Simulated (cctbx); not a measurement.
# Structure factors of Ti: free atoms against the crystal

Ti in the hexagonal space group P6₃/mmc; a = 2.937 Å and c = 4.645 Å. Static structure factors of the conventional cell, from a PBE density from GPAW (a 450 eV cutoff and 9 × 9 × 5 k-points), are set against those of free spherical atoms at the same places. The cell and the atoms were relaxed with PBE first. The right panel gives the relative changes of the structure factors for X-rays and for electrons, without the weakest reflections.

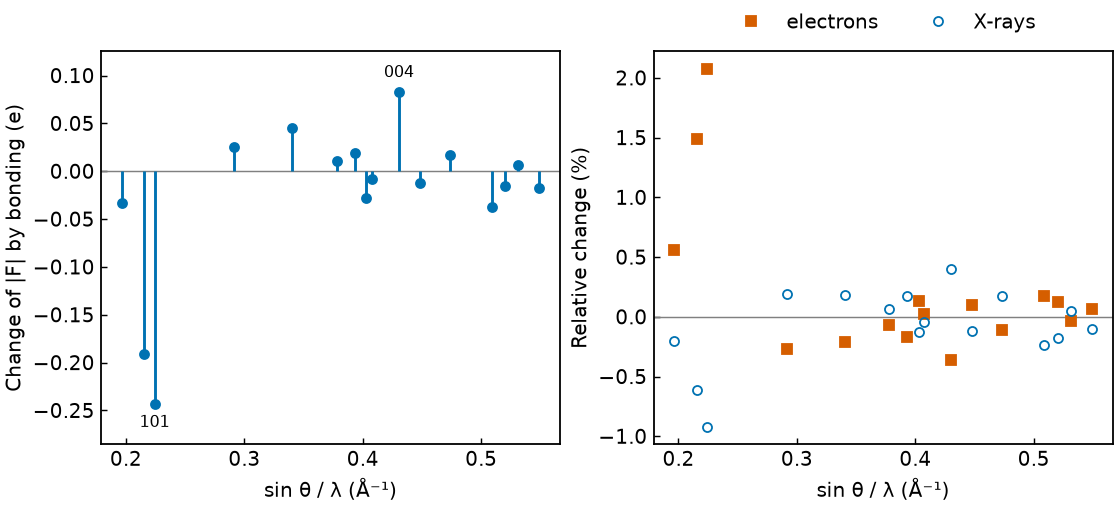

Among the reflections shown the largest change is on 101: |F| goes from 26.45 to 26.20 e, a change of −0.9 %. Past 0.34 Å⁻¹ no reflection shown changes by more than 0.09 e. The outer electrons, which bonding moves, are spread out in space, so they scatter to low angles; the compact cores rule the rest. Electrons feel the nuclei and the electrons together, and at low angles the two nearly cancel, so the same change of density weighs more: for electrons the structure factor of 101 changes by 2.1 %, for X-rays by −0.9 %.

Unless a measurement is named, the values are calculated.

Wall times in the study that this comes from, which may hold more runs than are used here (Ti), on shared hosts:

| program | run | level | atoms | k-mesh | cutoff | hardware | wall time |
| --- | --- | --- | --- | --- | --- | --- | --- |
| GPAW | SCF and density | PBE | 2 | 9×9×5 | 450 eV | 8 MPI ranks of Arm Neoverse V1 | 5.6 s |
| cctbx | structure factors | – | – | – | – | 1 thread of Arm Neoverse V1 | 0.46 s |

Each time is that of one step. Some steps read the files of earlier runs, which need not all be listed here.
